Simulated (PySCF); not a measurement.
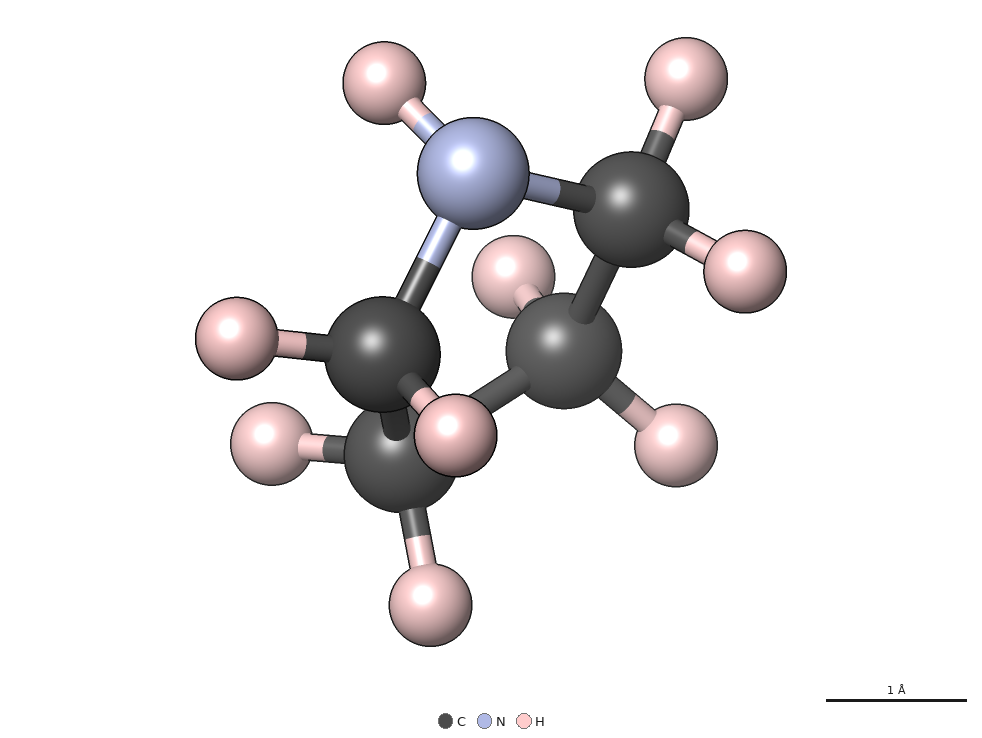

Ball-and-stick drawing of a structure.

What is the molecular formula?

C₄H₉N, 14 atoms: 4 carbon, 9 hydrogen and 1 nitrogen.

Give a SMILES string for it.

C1CCNC1

Does it have rings?

Independent rings (smallest set): 1 of 5 members.

Name some functional groups or characteristic bonds that it holds.

Among them: secondary amine.

The parts below concern this one geometry. Atoms keep their numbers from picture to picture. Computed geometry: PBE0-D3(BJ)/def2-SVP optimisation. No frequency run is at hand to confirm it as a minimum.

**Electronic properties**

No frequency run is at hand to confirm it as a minimum. Properties computed with LC-wPBE/pcSseg-1, gas phase (PySCF 2.14.0).

What does the calculation give?

- dipole moment: 1.39 D
- HOMO energy (Kohn–Sham orbital): −9.33 eV
- LUMO energy (Kohn–Sham orbital): 3.38 eV
- HOMO–LUMO gap: 12.71 eV

**Bond orders**

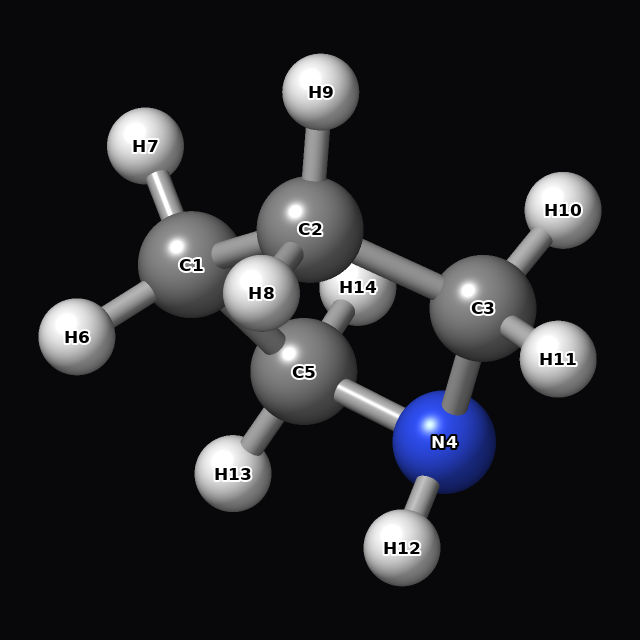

The thickness of each stick grows with its Mayer bond order. No frequency run is at hand to confirm it as a minimum. Method: PBE0/def2-SVP (PySCF 2.14.0).

List the Mayer bond orders of C1–C2, C1–C5, C1–H6, C1–H7, C2–C3, C2–H8, C2–H9, C3–N4, C3–H10, C3–H11, N4–C5, N4–H12, C5–H13, C5–H14. Atoms whose distances differ by more than 0.02 Å in this geometry are listed apart.

```
  bond  Mayer order  length (Å)
 C1–C2         1.10       1.544
 C1–C5         1.06       1.547
 C1–H6         0.95       1.101
 C1–H7         0.94       1.101
 C2–C3         1.07       1.542
 C2–H8         0.95       1.102
 C2–H9         0.94       1.100
 C3–N4         1.05       1.453
C3–H10         0.94       1.105
C3–H11         0.96       1.100
 N4–C5         1.06       1.454
N4–H12         0.95       1.019
C5–H13         0.96       1.100
C5–H14         0.94       1.104
```

**Quadrupole coupling**

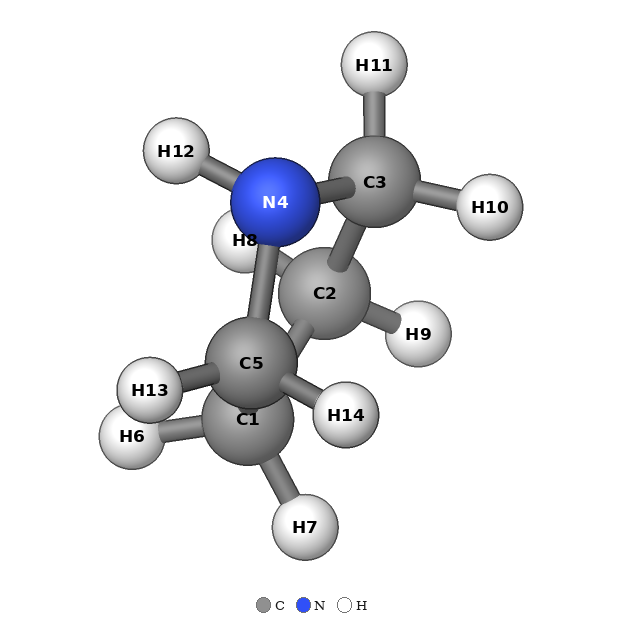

No frequency run is at hand to confirm it as a minimum. Electric field gradients from the ground-state density, PBE0/6-311+G(2d,p) (PySCF 2.14.0), non-relativistic apart from any core potentials.

Give the largest field-gradient component, the quadrupole coupling constant and the asymmetry for 14N at N4 (Q = 20.44 mb).

```csv
atom,V_zz (a.u.),e²qQ/h (MHz),η
N4,−1.086,−5.22,0.10
```

**NMR shielding**

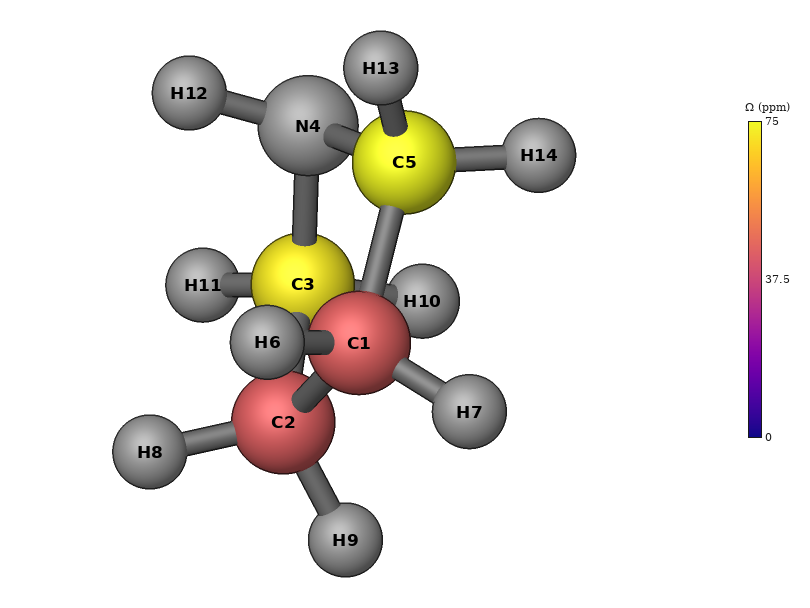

The C atoms are coloured by the span of their shielding tensor. No frequency run is at hand to confirm it as a minimum. Method: GIAO PBE0/6-311+G(2d,p) NMR shielding, non-relativistic, gas phase (PySCF 2.14.0). Principal shieldings σ11 ≤ σ22 ≤ σ33, span Ω = σ33 − σ11, skew κ = 3(σiso − σ22)/Ω.

Give the shielding tensors of the C atoms.

| atom | σ11 | σ22 | σ33 | σiso | Ω | κ |
| --- | --- | --- | --- | --- | --- | --- |
| C1 | 132.7 | 170.3 | 177.5 | 160.2 | 44.8 | −0.68 |
| C2 | 132.8 | 167.1 | 177.2 | 159.0 | 44.4 | −0.54 |
| C3 | 97.8 | 139.7 | 170.0 | 135.8 | 72.2 | −0.16 |
| C5 | 97.0 | 140.2 | 171.6 | 136.3 | 74.6 | −0.16 |

Shieldings and span in ppm.

Wall times with 14 atoms in the input: PBE0/def2-SVP NMR shielding, 7.6 s; PBE0/6-311+G(2d,p) NMR shielding, 16 s; LC-wPBE/pcSseg-1 NMR shielding, 17 s; PBE0-D3(BJ)/def2-SVP geometry optimisation, 27 s. They ran on one thread of AMD EPYC 7B13. Each time covers all that its run computed. The hosts were shared, so the times are rough.
